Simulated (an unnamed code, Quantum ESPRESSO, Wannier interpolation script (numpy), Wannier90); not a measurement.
**Turning the moments of free-standing triangular V monolayer, spacing 3.216 A**

Aim: see how the Hall vector of free-standing triangular V monolayer, spacing 3.216 A follows the direction of the moments.

Main program and level: unnamed code; PBE, plane waves, spinors with spin–orbit coupling; Wannier interpolation.

## Step 1: Starting point

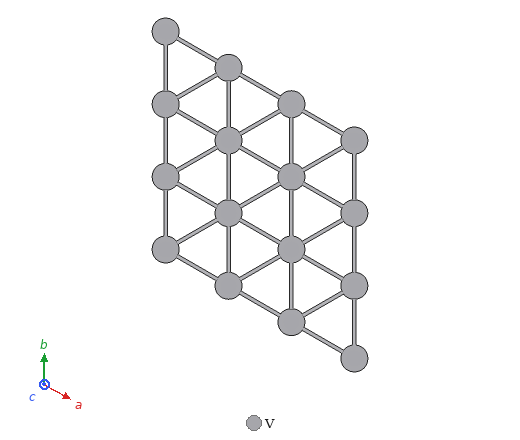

The starting structure, seen from above (vanadium grey). 3×3×1 cells are drawn. Some periodic images of atoms are drawn too.

The cell holds 1 atom: 1 V. Its edges and angles: a = 3.216 Å, b = 3.216 Å, c = 14.000 Å, α = 90.0°, β = 90.0°, γ = 120.0°. model lattice. Vacuum lies along c.

 

## Step 2: SCF on spinors, the unnamed code

Anomalous and spin Hall currents need spin–orbit coupling here, so the states are spinors from the start. The run fixes the density and the energy scale for the windows of the Wannier step. With the coupling on, the direction of the moments lowers the symmetry and decides which components may be finite. A path through the zone is solved too, as a test for the model.

Starting order: parallel moments, majority spin along (0.00, 0.00, 1.00).

input.yaml

```yaml
crystal:
  lattice:
    - [3.216, 0.0, 0.0]
    - [-1.608, 2.785138, 0.0]
    - [0.0, 0.0, 14.0]
  atoms:
    - { symbol: V, position: [0.0, 0.0, 0.5], spin: 1.5, spin_axis: [0.0, 0.0, 1.0] }
kpoints:
  mp_grid: { grid: [8, 8, 1] }
  band_path:
    path:
      - [0.0, 0.0, 0.0]
      - [0.4999999797, 2.71e-08, 0.0]
      - [0.3333333198, 0.3333333739, 0.0]
      - [0.0, 0.0, 0.0]
    npoints: 15
scf:
  occupations: { method: fermi_dirac, width: 0.05 }
  n_extra_bands: 15
  max_iter: 120
hamiltonian:
  xc: pbe
  pseudopotentials: { kind: nc_fr }
magnetization:
  noncollinear: true
  spin_orbit: true
basis:
  ecutwfc: 910.0
output:
  write_bands: true
  eigenvalues: true
checkpoint:
  write: ck
```

Started as:

```console
> dft run input.yaml --threads 2 --pin off --max-ram 6144MiB --backend cpu --events-out ev --progress --plain --runs-dir out
```

Numbers of over 12 decimals in the logs are rounded to 6 here.

Log:

```text
Warning: basis.ecutwfc = 910 eV is below the records' recommended 1142.878222 eV, and the density's cutoff is lower with it unless basis.ecutrho_ratio is high enough to keep the records' density cutoff: compare with a run at a higher cutoff
scf.n_extra_bands = 15 over 13 filled bands (N_el = 13.0): the run solves 28 bands
Engine: dft, aarch64-unknown-linux-gnu
Pseudopotentials: kind: nc_fr
[...]
k-point 0: bands = [... 9 lower, -4.3635, -2.6612, -2.2965, -2.2457, -1.3789, -1.3407, -1.3125, -0.1338, ... 11 higher]
  k-point 1: bands = [... 9 lower, -4.0194, -2.5732, -2.3993, -2.1077, -1.9613, -1.3625, -0.5338, -0.1312, ... 11 higher]
  k-point 2: bands = [... 9 lower, -3.0568, -2.6258, -2.3995, -2.3306, -1.6882, -1.4463, -0.1976, -0.0578, ... 11 higher]
  k-point 9: bands = [... 9 lower, -2.4889, -2.4714, -2.0558, -1.9632, -0.7328, -0.2946, 0.0124, 0.5390, ... 11 higher]
[key lines of the parts left out:]
SCF converged after 13 iterations
Magnetization: |M| = 3.8522 μB,  M = (+0.0000, -0.0000, +3.8522) μB
Free energy (F): -2005.274941 eV
Fermi energy:    -1.720517 eV
```

The job ended after 36 s (2 threads of Arm Neoverse V2, shared host; peak memory 0.82 GiB).

Numbers from this step:

```yaml
fermi_energy: -1.721 eV
magnetization: 3.852 μB
```

The run ends ferromagnetic, in the typed pattern.

The cutoff lies under the one recommended for these potentials, to save time; total energies need not be converged at it.

## Step 3: Overlaps and projections

Hall sums need up to millions of k-points, far too many to solve directly. Wannier functions carry the Hamiltonian from a coarse mesh to any point. States in the frozen window are kept exactly on the mesh, and the wide outer window gives the s and p orbitals states to project on.

Trial orbitals: V 4s, V 4p and V 3d (18 spinor functions). The windows are counted from the Fermi energy of the run before: outer to 38.0 eV above it, frozen to 3.0 eV.

input.yaml, the sections that differ from step 2:

```yaml
kpoints:
  mp_grid: { grid: [8, 8, 1] }
checkpoint:
  read: ck
  post_process_only: true
output:
  wannier:
    kmesh: [5, 5, 1]
    projections:
      - { species: V, l: s, shell: 4 }
      - { species: V, l: p, shell: 4 }
      - { species: V, l: d, shell: 3 }
    seedname: w
    disentanglement: { window: [-6.08, 36.28], frozen_window: [-6.08, 1.28] }
# crystal, scf, hamiltonian, magnetization, basis: as in step 2
```

Log:

```text
[...]
V: the file doesn't list 4p, so it is added from the neutral free atom
[...]
Crystal: 1 atoms, lattice volume = 125.398 Å³
Basis set: ecut = 910 eV, 7743 PW (Γ)
Bands: 28, of which v1, the nominal top of the filled ones, is band 13 counted from 1 (12 counted from 0)
Symmetry: 12 space group operations + 12 with time reversal
[...]
k-points: 10 of 64 (time reversal used)
[...]
--- Band table (eV; the first three rows and the last of 10) ---
  k-point 0: bands = [... 9 lower, -4.3635, -2.6612, -2.2965, -2.2457, -1.3789, -1.3407, -1.3125, -0.1338, ... 11 higher]
  k-point 1: bands = [... 9 lower, -4.0194, -2.5732, -2.3993, -2.1077, -1.9613, -1.3625, -0.5338, -0.1312, ... 11 higher]
  k-point 2: bands = [... 9 lower, -3.0568, -2.6258, -2.3995, -2.3306, -1.6882, -1.4463, -0.1976, -0.0578, ... 11 higher]
  k-point 9: bands = [... 9 lower, -2.4889, -2.4714, -2.0558, -1.9632, -0.7328, -0.2946, 0.0124, 0.5390, ... 11 higher]
[key lines of the parts left out:]
Magnetization: |M| = 3.8522 μB,  M = (-0.0000, -0.0000, +3.8522) μB
Free energy (F): -2005.274941 eV
Fermi energy:    -1.720517 eV
```

The job ended after 3.9 min (2 threads; peak memory 2.2 GiB; 7.7 min of CPU time).

The run wrote the overlaps, projections and energies for the next step.

## Step 4: Interpolation on dense meshes

The Berry curvature peaks sharply where spin–orbit coupling splits states near the Fermi energy, so the sum is repeated on finer meshes, and a temperature smooths the occupation step.

A script picks the subspace from the projections, lowers the spread by a short descent, and takes spin and orbital operators from the orthonormalised projections. Pairs of states closer than 0.02 eV are damped in the spin and orbital sums (the key broadening serves the optics alone). Meshes are rounded to multiples of the Wannier mesh, and the results are averaged over the point group, which imposes its zeros and equalities. The tops of the windows are set anew from the energies on the Wannier mesh. The key l_leaves_out drops the listed p shells from the orbital operator. The cell holds 14.0 Å along the normal, vacuum included. Logs give S/cm of that cell; tables and results give the sheet's conductance, and components with a current or field along the normal have no meaning. The axis is that of the majority spin, which the programs print as a positive magnetization.

berry.in

```
seed = w
model = projections
fermi_energy = -1.72052
temperature = 300
threads = 2
electrons = 5
moments = 0.000 -0.000 2.701
meshes = 60 60 1  125 125 1  190 190 1
reduce_mesh = true
outer_window = -6.08 36.23
frozen_window = -6.08 1.28
subspace_iterations = 15
spread_steps = 150
start = atomic
l_leaves_out = 2  # p shells of the metals
broadening = 0.1
plane = -0.5 -0.5 -0.0  1 0 0  0 1 0
plane_points = 61
node_window = 0.2
node_mesh = 14
tight_binding_limit = true
bands_file = bands.tsv
path = 0 0 0  0.49999998 2.71e-08 0  0.33333332 0.33333337 0  0 0 0
check_window = 1.5
```

Started as:

```console
> python berry.py berry.in
```

Log:

```text
Wannier interpolation of Berry-phase quantities

 bands 156, functions 18, k-points 25 (5 5 1), neighbours 8
 states in the outer window: 133 to 147; frozen: 10 to 12
 subspace: Omega_I = 16.5776 A^2 after 15 iterations; least singular value of the projections 1.48e-01; spread descent 150 steps; share on the trial orbitals 0.9560
 total spread 21.8660 A^2
   n      centre (A)                     spread (A^2)
   1   -0.0078    0.0085    6.0639     1.7144
   2   -0.0159    0.0480    7.9794     1.5638
   3   -0.0014    0.0085    7.9399     1.7167
   4    0.0048   -0.0439    5.9549     1.5723
   5   -0.6734    0.0484    7.0010     1.2373
   6    0.6724    0.0329    7.1542     1.1833
[...]
sums are averaged over 24 operations of the point group (12 with time reversal)
 Fermi level of the model for 5 electrons at 300 K: -1.6716 eV (+49 meV from the typed one)

 bands on the path within 1.5 eV of the Fermi level: miss against the run's own, r.m.s. 40.3 meV, largest 276 meV (607 levels)
 model ready after 5 s

 anomalous Hall conductivity at the Fermi level (S/cm)
   mesh            T = 0: yz          zx          xy    |  T: yz          zx          xy       seconds   points summed
   60   60    1          0.0         0.0       -53.3  |         0.0         0.0       -35.7       0.9      3600
  125  125    1          0.0         0.0       -99.0  |         0.0         0.0       -49.1       0.4      1625
  190  190    1          0.0         0.0       -49.7  |         0.0         0.0       -46.0       0.9      3500
 mesh 60 60 1: spin Hall z:xy x:yz y:zx      -6.9      -0.4      -2.2; orbital     755.1    -135.4      70.0; Nernst   0.000   0.000   0.130
 mesh 125 125 1: spin Hall z:xy x:yz y:zx      -9.5      -0.4      -3.2; orbital     755.8    -135.7      69.9; Nernst   0.000   0.000   0.094
 mesh 190 190 1: spin Hall z:xy x:yz y:zx      -9.2      -0.4      -3.2; orbital     755.8    -135.6      69.9; Nernst   0.000   0.000   0.067
 without the off-diagonal position elements, mesh 125 125 1, at T:         0.0         0.0       -49.9
 largest part removed by the averaging on the shifted mesh 60 60 1 (noise of model and mesh): ahc 0, shc 5, ohc 12

 at the Fermi level, T = 300 K: states below 5.000, density of states 2.495 /eV a cell
 anomalous Nernst conductivity yz zx xy (A/(m K)):     0.000     0.000     0.067
 plasma energies xx yy zz (eV):    2.774    2.774    0.000
 spin moment of the model (muB):    0.000    0.000    3.884
 orbital moment about the atoms (muB):   0.0000   0.0000  -0.0491
 spin Hall conductivity ((hbar/e) S/cm); rows current, columns field
   x         0.0        0.0        0.0
             0.0        0.0       -0.4
             0.0        3.2        0.0
   y         0.0        0.0        0.4
             0.0        0.0        0.0
            -3.2        0.0        0.0
   z         0.0       -9.2        0.0
             9.2        0.0        0.0
             0.0        0.0        0.0
 orbital (atom-centred) Hall conductivity ((hbar/e) S/cm); rows current, columns field
   x         0.0        0.0        0.0
             0.0        0.0     -135.6
             0.0      -69.9        0.0
   y         0.0        0.0      135.6
             0.0        0.0        0.0
            69.9        0.0        0.0
   z         0.0      755.8        0.0
          -755.8        0.0        0.0
             0.0        0.0        0.0
[...]
curvature map on 61 x 61 points: largest |Omega| x y z (A^2)        0.0        0.1      153.6

 touching points of neighbouring bands within 0.2 eV: 11 found (0 s; the search isn't exhaustive)
    k (fractional)              lower band  E-EF (eV)  Chern number
   0.0555   0.2560   0.0000        6       0.187 line or unresolved
  -0.4254  -0.0028   0.0000        4       0.094 line or unresolved
  -0.4306   0.4235   0.0000        4       0.093 line or unresolved
   0.4333  -0.4223   0.0000        4       0.095 line or unresolved
  -0.0026  -0.4252   0.0000        4       0.091 line or unresolved
   0.0460   0.2651   0.0000        6       0.192 line or unresolved
   0.0825   0.2275   0.0000        6       0.174 line or unresolved
  -0.3125   0.2694   0.0000        6       0.191 line or unresolved
  -0.1059   0.3085   0.0000        6       0.162 line or unresolved
   0.0387  -0.4675   0.0000        5       0.184 line or unresolved
  -0.4488   0.0257   0.0000        5       0.144 line or unresolved

 done after 8 s
```

Wall time 8.6 s (2 threads); peak memory 0.4 GiB.

Counting electrons on the dense mesh moves the Fermi energy by +49 meV from the typed one; the mesh and smearing of the self-consistent run and the miss of the model all enter. All sums of the script use the moved value.

The model follows the run's bands within 1.5 eV of the Fermi energy to 40 meV r.m.s. and 276 meV at worst, inside the 50 and 400 meV that were set as limits.

On the meshes from coarse to fine the Hall conductance at 300 K reads -0.129, -0.178 and -0.166 e²/h. The last step changes it by about 7 %.

On the meshes from coarse to fine the spin Hall component z:xy at 300 K reads -0.025, -0.034 and -0.033 (hbar/e) e²/h. The value is small, and the last step changes it by about 0.001.

T = 300 K, mesh [190, 190, 1]. Table of anomalous Hall conductivity, xy by shift of the Fermi energy, zero at the neutral filling:

```tsv
shift of the Fermi energy (eV)	anomalous Hall conductivity, xy (e²/h)
-1.4	0.321
-1.2	0.448
-1.0	-0.027
-0.8	0.308
-0.6	1.15
-0.4	-0.046
-0.2	0.013
0.0	-0.166
0.2	-0.089
0.4	-0.395
0.6	-0.0330
0.8	-0.046
1.0	-0.105
1.2	-0.0380
1.4	-0.309
```

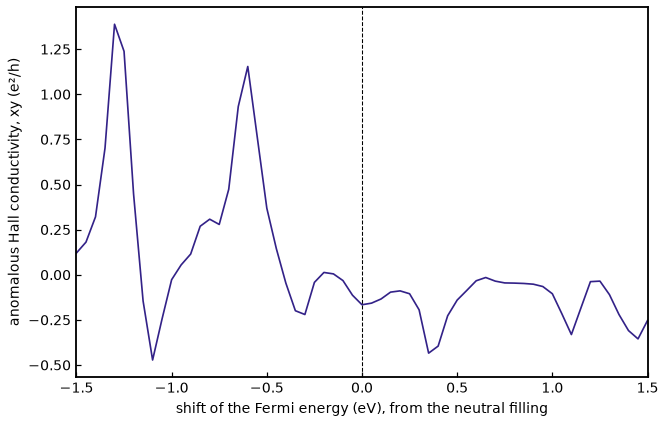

Anomalous Hall conductivity, xy against shift of the Fermi energy.

T = 300 K, mesh [190, 190, 1]. Table of spin Hall conductivity, z:xy by shift of the Fermi energy, zero at the neutral filling:

```tsv
shift of the Fermi energy (eV)	spin Hall conductivity, z:xy ((hbar/e) e²/h)
-1.4	-0.151
-1.2	-0.186
-1.0	0.015
-0.8	-0.128
-0.6	-0.534
-0.4	-0.026
-0.2	-0.013
0.0	-0.0330
0.2	0.035
0.4	0.171
0.6	0.00800
0.8	0.007
1.0	-0.025
1.2	0.0110
1.4	0.0520
```

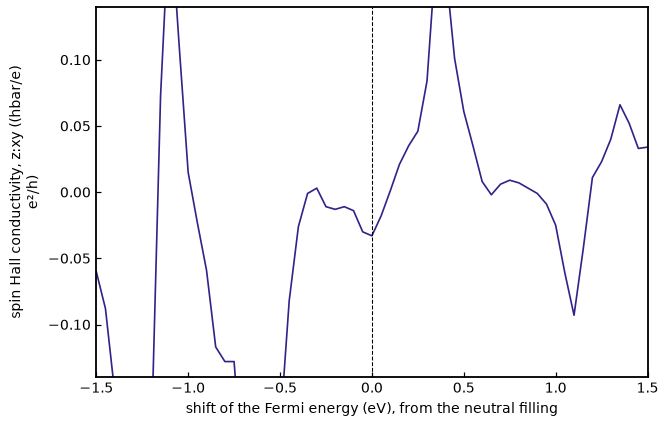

Spin Hall conductivity, z:xy, plotted against shift of the Fermi energy.

## Step 5: The state with spin–orbit coupling, the unnamed code

The moments are set along another axis, and the chain is run anew.

Starting order: parallel moments, majority spin along (1.00, 0.00, 0.00).

input.yaml, the sections that differ from step 3:

```yaml
crystal:
  lattice:
    - [3.216, 0.0, 0.0]
    - [-1.608, 2.785138, 0.0]
    - [0.0, 0.0, 14.0]
  atoms:
    - { symbol: V, position: [0.0, 0.0, 0.5], spin: 1.5, spin_axis: [1.0, 0.0, 0.0] }
kpoints:
  mp_grid: { grid: [8, 8, 1] }
  band_path:
    path:
      - [0.0, 0.0, 0.0]
      - [0.4999999797, 2.71e-08, 0.0]
      - [0.3333333198, 0.3333333739, 0.0]
      - [0.0, 0.0, 0.0]
    npoints: 15
output:
  write_bands: true
  eigenvalues: true
checkpoint:
  write: ck
# scf, hamiltonian, magnetization, basis: as in step 3
```

Started as:

```console
> dft run input.yaml --threads 2 --pin off --max-ram 6144MiB --backend cpu --events-out ev --progress --plain --runs-dir out
```

Log:

```text
[...]
Crystal: 1 atoms, lattice volume = 125.398 Å³
Basis set: ecut = 910 eV, 7743 PW (Γ)
Bands: 28, of which v1, the nominal top of the filled ones, is band 13 counted from 1 (12 counted from 0)
Symmetry: 4 space group operations + 4 with time reversal
[...]
k-points: 21 of 64
Projection manifold: j_resolved (fully-relativistic pseudo-atomic orbitals)
[...]
k-point 0: bands = [... 9 lower, -4.3631, -2.6613, -2.2710, -2.2709, -1.3789, -1.3265, -1.3263, -0.1339, ... 11 higher]
  k-point 1: bands = [... 9 lower, -4.0190, -2.5734, -2.3971, -2.1099, -1.9606, -1.3624, -0.5338, -0.1313, ... 11 higher]
  k-point 2: bands = [... 9 lower, -3.0564, -2.6250, -2.4045, -2.3252, -1.6895, -1.4458, -0.1979, -0.0560, ... 11 higher]
  k-point 20: bands = [... 9 lower, -2.9437, -2.5415, -2.0247, -1.8705, -1.0572, -0.5276, -0.1309, -0.1106, ... 11 higher]
[key lines of the parts left out:]
SCF converged after 13 iterations
Magnetization: |M| = 3.8525 μB,  M = (+3.8525, +0.0000, -0.0000) μB
Free energy (F): -2005.274940 eV
Fermi energy:    -1.720386 eV
```

The job ended after 51 s (2 threads; peak memory 0.9 GiB).

This step gave:

```
Fermi energy  : -1.720 eV
magnetization : 3.852 μB
```

The run ends ferromagnetic, in the typed pattern.

(Continued in part 2 of 2.)

[Logs and program files are shortened in this print: banners, set-up blocks, solver, clock and traceback lines can be left out without a mark of their own.]

[Logs are printed without paths, hosts, clocks, repeated set-up lines and the standing remarks that a program may print on its own settings, such as how far it seeks lower states.]

[Hosts, paths, dates, database ids (printed as entryN), source tags and the programs' standing remarks are cut or masked in the printed files.]

[Where a cell is said to come from a database of computed structures, the database is the Materials Project.]

[Lattice constants of own cells that a recipe calls measured were typed without a cited source.]

[This study's Quantum ESPRESSO runs used version 7.5.]
